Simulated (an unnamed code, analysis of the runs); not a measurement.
# Conductance against length: trans-(CH=CH)1 chain with thiolate ends, between Au (111) faces with adatoms, and longer members, part 5 of 5

Wanted: G and thermopower along the series, and a fit against length.

unnamed code; DFT PBE, plane waves, PAW; relaxation of a junction, electrodes held but for their tips (the session's first sound run).

So far, conductance of the junction (G₀): step 3 (transmission between the leads, 80 atoms, molecule oligoene …) 0.801; step 6 (84 atoms, molecule oligoene 2, thiolate ends, units 2) 0.766; step 9 (88 atoms, molecule oligoene 3, thiolate ends, units 3) 0.715.

### Step 11. Relaxing the junction, 92 atoms, molecule oligoene 4, thiolate ends, units 4

This step: DFT PBE, plane waves, PAW; relaxation of a junction, electrodes held but for their tips (unnamed code).

System of this step: trans-(CH=CH)4 chain with thiolate ends, between Au (111) faces with adatoms. The cell holds 92 atoms: 74 Au, 2 S, 8 C and 8 H. Cell: a = 8.825 Å, b = 8.825 Å, c = 35.896 Å, α = 90.0°, β = 90.0°, γ = 60.0°. Electrodes: Au (111) 3x3 face with an adatom; the apex atoms were set 14.616 Å apart; the free molecule is S/C=C/C=C/C=C/C=C/S. Regions: lower lead, 37 atoms (37 Au); bridge, 18 atoms (2 S, 8 C and 8 H); upper lead, 37 atoms (37 Au). The structure is stacked along c, and the current runs across the ab planes.

The bridge and the electrodes' tips relax, while 72 atoms stay at the lead's spacing, so that the ends still repeat as a lead.

The input, input.yaml:

```yaml
crystal:
  lattice:
    - [8.8246926292, 0.0, 0.0]
    - [4.4123463146, 7.6424079975, 0.0]
    - [0.0, 0.0, 35.8957975127]
  atoms:
    - { symbol: Au, position: [0.722222222, 0.722222222, 0.0] }
    - { symbol: Au, position: [0.722222222, 0.055555556, 0.0] }
    - { symbol: Au, position: [0.722222222, 0.388888889, 0.0] }
    - { symbol: Au, position: [0.055555556, 0.722222222, 0.0] }
    - { symbol: Au, position: [0.055555556, 0.055555556, 0.0] }
    - { symbol: Au, position: [0.055555556, 0.388888889, 0.0] }
    - { symbol: Au, position: [0.388888889, 0.722222222, 0.0] }
    - { symbol: Au, position: [0.388888889, 0.055555556, 0.0] }
    - { symbol: Au, position: [0.388888889, 0.388888889, 0.0] }
    - { symbol: Au, position: [0.833333333, 0.833333333, 0.066909702] }
    - { symbol: Au, position: [0.833333333, 0.166666667, 0.066909702] }
    - { symbol: Au, position: [0.833333333, 0.5, 0.066909702] }
    - { symbol: Au, position: [0.166666667, 0.833333333, 0.066909702] }
    - { symbol: Au, position: [0.166666667, 0.166666667, 0.066909702] }
    - { symbol: Au, position: [0.166666667, 0.5, 0.066909702] }
    - { symbol: Au, position: [0.5, 0.833333333, 0.066909702] }
    - { symbol: Au, position: [0.5, 0.166666667, 0.066909702] }
    - { symbol: Au, position: [0.5, 0.5, 0.066909702] }
    - { symbol: Au, position: [0.944444444, 0.944444444, 0.133819404] }
    - { symbol: Au, position: [0.944444444, 0.277777778, 0.133819404] }
    - { symbol: Au, position: [0.944444444, 0.611111111, 0.133819404] }
    - { symbol: Au, position: [0.277777778, 0.944444444, 0.133819404] }
    - { symbol: Au, position: [0.277777778, 0.277777778, 0.133819404] }
    - { symbol: Au, position: [0.277777778, 0.611111111, 0.133819404] }
    - { symbol: Au, position: [0.611111111, 0.944444444, 0.133819404] }
    - { symbol: Au, position: [0.611111111, 0.277777778, 0.133819404] }
    - { symbol: Au, position: [0.611111111, 0.611111111, 0.133819404] }
    - { symbol: Au, position: [0.055555556, 0.055555556, 0.200729106] }
    - { symbol: Au, position: [0.055555556, 0.388888889, 0.200729106] }
    - { symbol: Au, position: [0.055555556, 0.722222222, 0.200729106] }
[... 56 atom lines left out ...]
    - { symbol: Au, position: [0.944444444, 0.611111111, 0.933090298] }
    - { symbol: Au, position: [0.944444444, 0.944444444, 0.933090298] }
    - { symbol: Au, position: [0.944444444, 0.277777778, 0.933090298] }
    - { symbol: Au, position: [0.277777778, 0.611111111, 0.933090298] }
    - { symbol: Au, position: [0.277777778, 0.944444444, 0.933090298] }
    - { symbol: Au, position: [0.277777778, 0.277777778, 0.933090298] }
kpoints:
  mp_grid: { grid: [2, 2, 1] }
scf:
  occupations: { method: fermi_dirac, width: 0.1 }
hamiltonian:
  xc: pbe
relax:
  constraints:
    - { sites: [0, 1, 2, 3, 4, 5, 6, 7, 8, 9, 10, 11, 12, 13, 14, 15, 16, 17, 18, 19, 20, 21, 22, 23, 24, 25, 26, 27, 28, 29, 30, 31, 32, 33, 34, 35, 56, 57, 58, 59, 60, 61, 62, 63, 64, 65, 66, 67, 68, 69, 70, 71, 72, 73, 74, 75, 76, 77, 78, 79, 80, 81, 82, 83, 84, 85, 86, 87, 88, 89, 90, 91] }
  f_tol: 0.05
  max_steps: 35
```

On the command line:

```
$ dft run input.yaml --threads 16 --pin off --max-ram 61440MiB --backend cuda --events-out ev --progress --plain --runs-dir out --max-vram 78GiB
```

Numbers of over 12 decimals in the logs are rounded to 6 here.

The log of the run:

```text
[...]
SCF 1 converged in 7 iterations: F = -976979.512507 eV  dr2 = 5.05e-5
[...]
SCF 2 converged in 6 iterations: F = -976979.698227 eV  dr2 = 7.20e-5
[...]
SCF 3 converged in 5 iterations: F = -976979.851722 eV  dr2 = 4.60e-5
[...]
SCF 4 converged in 5 iterations: F = -976979.876457 eV  dr2 = 3.48e-5
[...]
SCF 5 converged in 4 iterations: F = -976979.884023 eV  dr2 = 1.87e-5
[...]
- { symbol: H, position: [0.721613, 0.499391, 0.544141] }
    - { symbol: H, position: [0.425235, 0.492331, 0.589007] }
    - { symbol: Au, position: [0.496247, 0.504144, 0.672941] }
    - { symbol: Au, position: [0.277778, 0.277777778, 0.732361] }
    - { symbol: Au, position: [0.277778, 0.611111111, 0.732361] }
[...]
- { symbol: Au, position: [0.944444, 0.277777778, 0.933090] }
    - { symbol: Au, position: [0.277778, 0.611111111, 0.933090] }
    - { symbol: Au, position: [0.277777778, 0.944444444, 0.933090] }
    - { symbol: Au, position: [0.277778, 0.277777778, 0.933090] }
[key lines of the parts left out:]
SCF converged after 5 iterations
```

Elapsed: 11 s, on 1 × NVIDIA GB200 with 16 threads of Arm Neoverse V2, shared host; peak memory 1.9 GiB.

Relaxation path:

| step | energy less that of the first step (eV) | largest force component (eV/Å) |
| --- | --- | --- |
| 1 | 0.0000 | 2.2245 |
| 2 | -0.1857 | 1.2816 |
| 3 | -0.3392 | 0.6392 |
| 4 | -0.3640 | 0.3508 |
| 5 | -0.3715 | 0.0331 |
| 6 | -0.3715 | 0.0337 |

The atoms that moved most (Å):

| atom | dx | dy | dz | length |
| --- | --- | --- | --- | --- |
| S47 | -0.161 | -0.001 | 0.020 | 0.162 |
| S38 | 0.161 | 0.001 | -0.020 | 0.162 |
| H55 | -0.089 | -0.059 | -0.075 | 0.130 |
| H48 | 0.089 | 0.059 | 0.075 | 0.130 |
| Au56 | -0.015 | 0.032 | 0.101 | 0.107 |
| Au37 | 0.015 | -0.032 | -0.101 | 0.107 |
| C46 | -0.070 | -0.036 | -0.002 | 0.079 |
| C39 | 0.070 | 0.036 | 0.002 | 0.079 |

The largest force component on a free atom ends at 0.034 eV/Å, under the limit of 0.05. The apex atoms end 14.82 Å apart, and their nearest bridge atoms lie at 2.29 Å (Au–S) and 2.29 Å (Au–S).

### Step 12. Transmission, 92 atoms, molecule oligoene 4, thiolate ends, units 4

This step: DFT PBE, plane waves, PAW; transmission of a junction between electrodes (unnamed code).

The transmission is computed for this geometry in the same way.

The input, input.yaml:

```yaml
crystal:
  lattice:
    - [8.8246926292, 0.0, 0.0]
    - [4.4123463146, 7.6424079975, 0.0]
    - [0.0, 0.0, 35.8957975127]
  atoms:
    - { symbol: Au, position: [0.722222222, 0.722222222, 8.0e-10] }
    - { symbol: Au, position: [0.722222222, 0.055555556, 8.0e-10] }
    - { symbol: Au, position: [0.722222222, 0.388888889, 8.0e-10] }
    - { symbol: Au, position: [0.055555556, 0.722222222, 8.0e-10] }
    - { symbol: Au, position: [0.055555556, 0.055555556, 8.0e-10] }
    - { symbol: Au, position: [0.055555556, 0.388888889, 8.0e-10] }
    - { symbol: Au, position: [0.388888889, 0.722222222, 8.0e-10] }
    - { symbol: Au, position: [0.388888889, 0.055555556, 8.0e-10] }
    - { symbol: Au, position: [0.388888889, 0.388888889, 8.0e-10] }
    - { symbol: Au, position: [0.833333333, 0.833333333, 0.0669097028] }
    - { symbol: Au, position: [0.833333333, 0.166666667, 0.0669097028] }
    - { symbol: Au, position: [0.833333333, 0.5, 0.0669097028] }
    - { symbol: Au, position: [0.166666667, 0.833333333, 0.0669097028] }
    - { symbol: Au, position: [0.166666667, 0.166666667, 0.0669097028] }
    - { symbol: Au, position: [0.166666667, 0.5, 0.0669097028] }
    - { symbol: Au, position: [0.5, 0.833333333, 0.0669097028] }
    - { symbol: Au, position: [0.5, 0.166666667, 0.0669097028] }
    - { symbol: Au, position: [0.5, 0.5, 0.0669097028] }
    - { symbol: Au, position: [0.944444444, 0.944444444, 0.1338194048] }
    - { symbol: Au, position: [0.944444444, 0.277777778, 0.1338194048] }
    - { symbol: Au, position: [0.944444444, 0.611111111, 0.1338194048] }
    - { symbol: Au, position: [0.277777778, 0.944444444, 0.1338194048] }
    - { symbol: Au, position: [0.277777778, 0.277777778, 0.1338194048] }
    - { symbol: Au, position: [0.277777778, 0.611111111, 0.1338194048] }
    - { symbol: Au, position: [0.611111111, 0.944444444, 0.1338194048] }
    - { symbol: Au, position: [0.611111111, 0.277777778, 0.1338194048] }
    - { symbol: Au, position: [0.611111111, 0.611111111, 0.1338194048] }
    - { symbol: Au, position: [0.055555556, 0.055555556, 0.2007291073] }
    - { symbol: Au, position: [0.055555556, 0.388888889, 0.2007291073] }
    - { symbol: Au, position: [0.055555556, 0.722222222, 0.2007291073] }
[... 56 atom lines left out ...]
    - { symbol: Au, position: [0.944444444, 0.611111111, 0.9330902988] }
    - { symbol: Au, position: [0.944444444, 0.944444444, 0.9330902988] }
    - { symbol: Au, position: [0.944444444, 0.277777778, 0.9330902988] }
    - { symbol: Au, position: [0.277777778, 0.611111111, 0.9330902988] }
    - { symbol: Au, position: [0.277777778, 0.944444444, 0.9330902988] }
    - { symbol: Au, position: [0.277777778, 0.277777778, 0.9330902988] }
kpoints:
  mp_grid: { grid: [4, 4, 1] }
scf:
  occupations: { method: fermi_dirac, width: 0.1 }
hamiltonian:
  xc: pbe
output:
  transmission: { leads: [[83, 0]], e_range: [-0.7, 0.7], de: 0.035, kmesh: [4, 4] }
  dos: { projected: true, e_range: [-5, 4] }
  write_potential: true
  write_density: true
  volumetric_format: npy
```

The log of the run:

```text
[...]
Crystal: 92 atoms, lattice volume = 2420.881 Å³
Basis set: ecut = 420 eV, 47273 PW (Γ)
Bands: 875, of which v1, the nominal top of the filled ones, is band 729 counted from 1 (728 counted from 0)
Symmetry: 2 space group operations
[...]
k-points: 10 of 16
[...]
transmission: 540 of 540 steps passed
[...]
SCF converged after 10 iterations
[...]
--- Transmission ---
  basis      : 595 plane waves across, 54 finite elements along
  points     : 10, standing for a mesh of 4 x 4
  on the GPU : 10 of these points
[...]
filled         : 2.6 meV over the level at which it is neutral
    channels       : 7.687500e0 a spin
[...]
junction   : crystal 0 to crystal 0, -0.50 to 32.99 Å
    transmission   : 8.885211e-1 a spin
[...]
resistance     : 1.1694e-2 Ω µm² beyond half of each lead's own
```

Run time: 2.9 min. Hardware: 1 × NVIDIA GB200 with 16 threads; peak memory 19 GiB.

Table of transmission, one spin by energy, zero at the Fermi level:

| energy (eV) | transmission, one spin |
| --- | --- |
| -0.700 | 0.0225 |
| -0.595 | 0.0207 |
| -0.490 | 0.0218 |
| -0.385 | 0.0286 |
| -0.280 | 0.0457 |
| -0.175 | 0.105 |
| -0.070 | 0.493 |
| 0.000 | 0.888 |
| 0.070 | 0.270 |
| 0.175 | 0.0678 |
| 0.280 | 0.0350 |
| 0.385 | 0.0184 |
| 0.490 | 0.0112 |
| 0.595 | 0.00861 |
| 0.700 | 0.00736 |

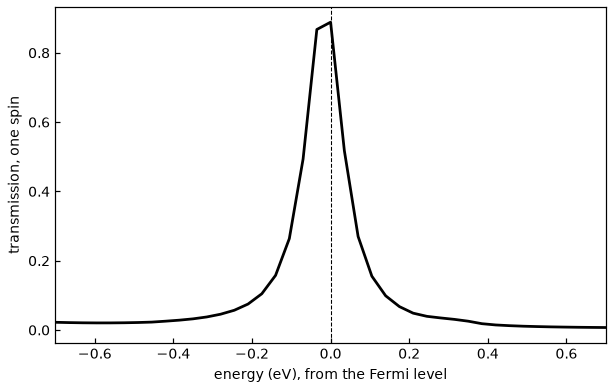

Transmission, one spin, plotted against energy.

The conductance is 0.679 G₀; the transmission at the nearest energy alone would give 0.889 G₀, so T(E) varies within the thermal window. The conductance is 0.95 times that of the last run that gave one. The lead's Hamiltonian steps by 23.5 meV, which the program lets pass, though it counts in the error estimate. The largest term of the program's error estimate is 54 %, from the steps of its leads' Hamiltonians or their offsets.

### Step 13. Side by side

Times are for 1 × NVIDIA GB200 with 16 threads of Arm Neoverse V2, shared host. The series side by side:

| no. | molecule | units | transmission at the energy nearest the Fermi level, one spin | step of the lead's Hamiltonian (meV) | conductance of the junction (S/m²) | conductance of the junction (G₀) | added resistance times area (Ω um²) | time | memory (GiB) |
| --- | --- | --- | --- | --- | --- | --- | --- | --- | --- |
| 1 | oligoene 1, thiolate ends | 1 | 0.8579 | 23.1 | 9.20e13 | 0.8011 | 0.009733 | 2.8 min | 17 |
| 2 | oligoene 2, thiolate ends | 2 | 0.8605 | 23.7 | 8.80e13 | 0.7658 | 0.01023 | 2.7 min | 18 |
| 3 | oligoene 3, thiolate ends | 3 | 0.8976 | 23 | 8.22e13 | 0.7154 | 0.01103 | 2.9 min | 18 |
| 4 | oligoene 4, thiolate ends | 4 | 0.8885 | 23.5 | 7.80e13 | 0.6786 | 0.01169 | 2.9 min | 19 |

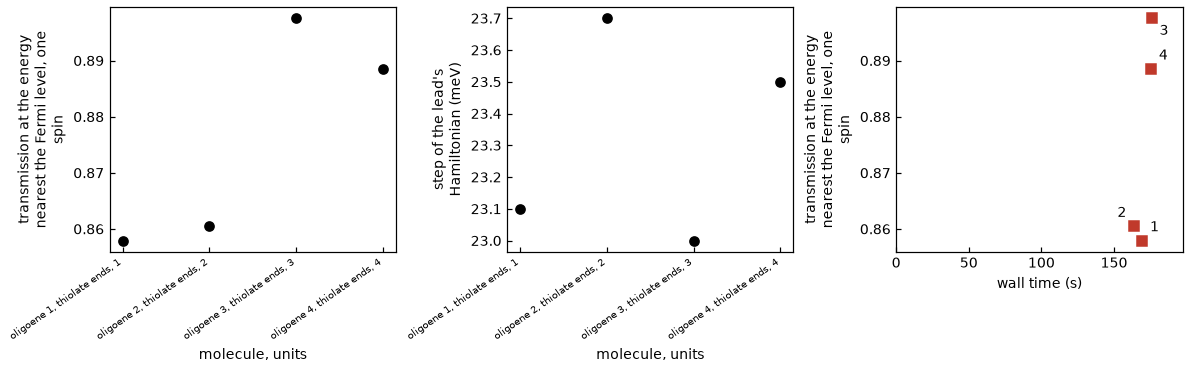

The series as plots; the last panel sets the first result against cost, with the runs numbered as in the table.

The runs together. Table of transmission by energy, zero at the Fermi level:

| energy (eV) | oligoene 1, thiolate ends, 1 | oligoene 2, thiolate ends, 2 | oligoene 3, thiolate ends, 3 | oligoene 4, thiolate ends, 4 |
| --- | --- | --- | --- | --- |
| -0.700 | 0.0565 | 0.0380 | 0.0219 | 0.0225 |
| -0.595 | 0.0657 | 0.0422 | 0.0223 | 0.0207 |
| -0.490 | 0.0826 | 0.0510 | 0.0254 | 0.0218 |
| -0.385 | 0.122 | 0.0732 | 0.0351 | 0.0286 |
| -0.315 | 0.171 | 0.102 | 0.0480 | 0.0379 |
| -0.210 | 0.345 | 0.206 | 0.0966 | 0.0751 |
| -0.105 | 0.784 | 0.589 | 0.328 | 0.264 |
| -0.035 | 0.963 | 0.964 | 0.897 | 0.867 |
| 0.000 | 0.858 | 0.861 | 0.898 | 0.888 |
| 0.105 | 0.377 | 0.283 | 0.195 | 0.155 |
| 0.210 | 0.163 | 0.106 | 0.0629 | 0.0488 |
| 0.315 | 0.141 | 0.0764 | 0.0477 | 0.0309 |
| 0.385 | 0.0971 | 0.0438 | 0.0239 | 0.0184 |
| 0.490 | 0.0423 | 0.0239 | 0.0134 | 0.0112 |
| 0.595 | 0.0305 | 0.0171 | 0.00987 | 0.00861 |
| 0.700 | 0.0238 | 0.0133 | 0.00791 | 0.00736 |

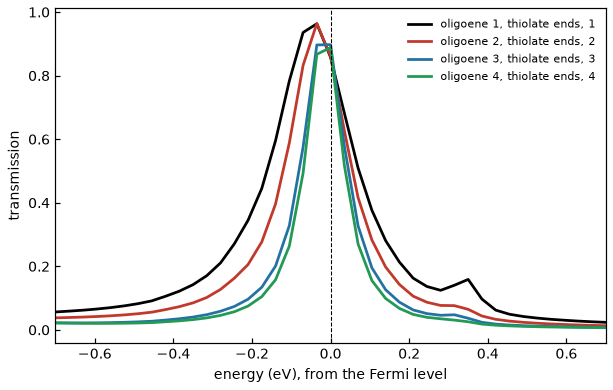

Transmission against energy.

### Step 14. Conductance and thermopower from T(E), 92 atoms

This step: Landauer integrals over the computed T(E), interpolated linearly between its energies (analysis of the runs above).

The thermopower is 19.8 μV/K. The Lorenz ratio is 0.55, where the Wiedemann-Franz law gives 1. These values rest on a semilocal level alignment and on the mesh across the current. Moving the level by up to 0.1 eV either way gives -85 to 103 μV/K.

### Step 15. Fit

This step: exponential fit of the conductance against length (analysis of the runs above).

A straight line through the logarithm tests for exponential decay.

Table of conductance at 300 K, interpolated from T(E) by repeat units:

| repeat units (unit) | conductance at 300 K, interpolated from T(E) (G₀) |
| --- | --- |
| 1.00 | 0.796 |
| 2.00 | 0.758 |
| 3.00 | 0.703 |
| 4.00 | 0.665 |

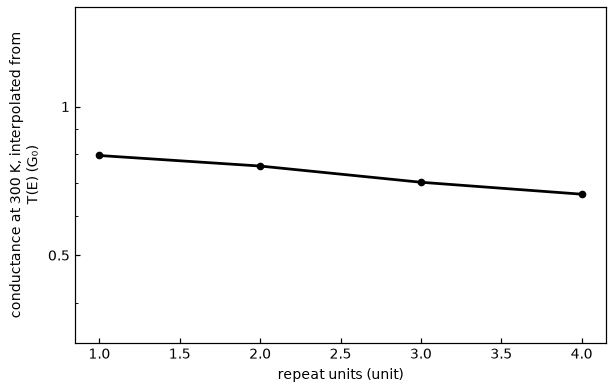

Conductance at 300 K, interpolated from T(E) against repeat units.

Least-squares line through the logarithm of the conductance at 300 K, interpolated from T(E) (ln values against repeat units). The fit:

| slope | intercept | r.m.s. residual | points |
| --- | --- | --- | --- |
| -0.0617 | -0.1623 | 0.005453 | 4 |

By hand, from the ends of the series: β = ln(0.796 / 0.665) / (4 − 1) = 0.06 a unit.

### Step 16. The decay a length

The same fit against the distance of the apex atoms as built gives a decay per Å, which compares across series.

Conductance at 300 K, interpolated from T(E) against distance of the apex atoms as built:

| distance of the apex atoms as built (Å) | conductance at 300 K, interpolated from T(E) (G₀) |
| --- | --- |
| 7.51 | 0.796 |
| 9.84 | 0.758 |
| 12.22 | 0.703 |
| 14.62 | 0.665 |

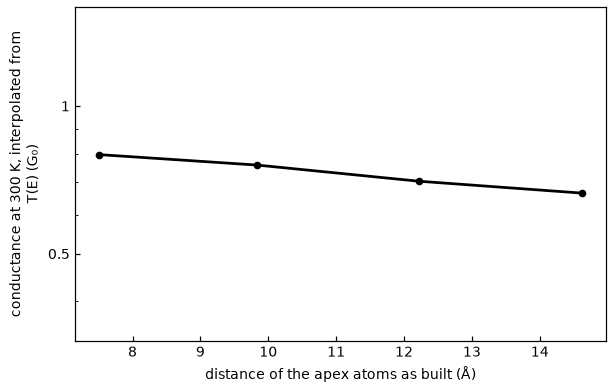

Conductance at 300 K, interpolated from T(E), plotted against distance of the apex atoms as built.

Least-squares line through the logarithm of the conductance at 300 K, interpolated from T(E) (ln values against distance of the apex atoms as built). The fit:

| slope | intercept | r.m.s. residual | points |
| --- | --- | --- | --- |
| -0.02605 | -0.02875 | 0.005262 | 4 |

The line has a slope of -0.0261 per Å in ln G, and the 4 points scatter about it by 0.0053.

### Step 17. The trend of the thermopower

This step: linear fit of the thermopower against length (analysis of the runs above).

In tunnelling off resonance the thermopower changes about linearly with length; a straight line tests that.

Table of thermopower at 300 K by repeat units:

| repeat units (unit) | thermopower at 300 K (μV/K) |
| --- | --- |
| 1.00 | 23.7 |
| 2.00 | 24.6 |
| 3.00 | 18.8 |
| 4.00 | 19.8 |

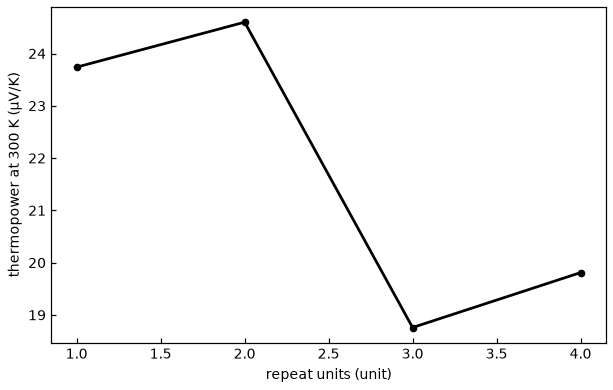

Thermopower at 300 K against repeat units.

Least-squares line through the thermopower at 300 K (values against repeat units). The fit:

| slope | intercept | r.m.s. residual | points |
| --- | --- | --- | --- |
| -1.761 | 26.13 | 1.523 | 4 |

The line has a slope of -1.76 μV/K a repeat unit, and the 4 points scatter about it by 1.5 μV/K.

### Step 18. Summary of results

```yaml
conductance_trans_1_chain_with_thiolate_ends: 0.801 G₀
thermopower_trans_1_chain_with_thiolate_ends: 23.7 μV/K
conductance_trans_2_chain_with_thiolate_ends: 0.766 G₀
thermopower_trans_2_chain_with_thiolate_ends: 24.6 μV/K
conductance_trans_3_chain_with_thiolate_ends: 0.715 G₀
thermopower_trans_3_chain_with_thiolate_ends: 18.8 μV/K
conductance_trans_4_chain_with_thiolate_ends: 0.679 G₀ (one error term of 54 %, so a rough value at best)
thermopower_trans_4_chain_with_thiolate_ends: 19.8 μV/K (rough, as the conductance is)
decay_constant_a_repeat_unit: 0.06
decay_constant_a_length: 0.026 per Å
```

In words: The fitted decay constant is 0.062 a repeat unit, or 0.026 per Å. The conductance changes little with length, as where states that span the bridge lie at the Fermi level. A plain interpolation of the computed T(E) gives 0.665 G₀ for that run; the program's 0.679 G₀ comes from its own average, which also places band edges between the computed energies. In the first junction the transmission at the Fermi level is large, so states of the bridge and its contacts reach the Fermi level; how far they do hangs on a level alignment that a semilocal functional gives only roughly. The mesh of 4 × 4 points across the current is coarse: where the lead's channel count steps, T(E) can show bumps that belong to the mesh. Transport is coherent and elastic here: the atoms are frozen, so scattering by vibrations plays no part. The free region is short: held atoms still bear up to 0.6 eV/Å after a relaxation. Spin-orbit coupling is left out, which matters for the bands of heavy atoms. One term of the program's error estimate for a conductance, of a junction or of the perfect wire, reaches 54 % in this session.

[Logs are printed without paths, hosts, clocks, repeated set-up lines and the standing remarks that a program may print on its own settings, such as how far it seeks lower states.]

[Hosts, paths, dates, database ids (printed as entryN), source tags and the programs' standing remarks are cut or masked in the printed files.]
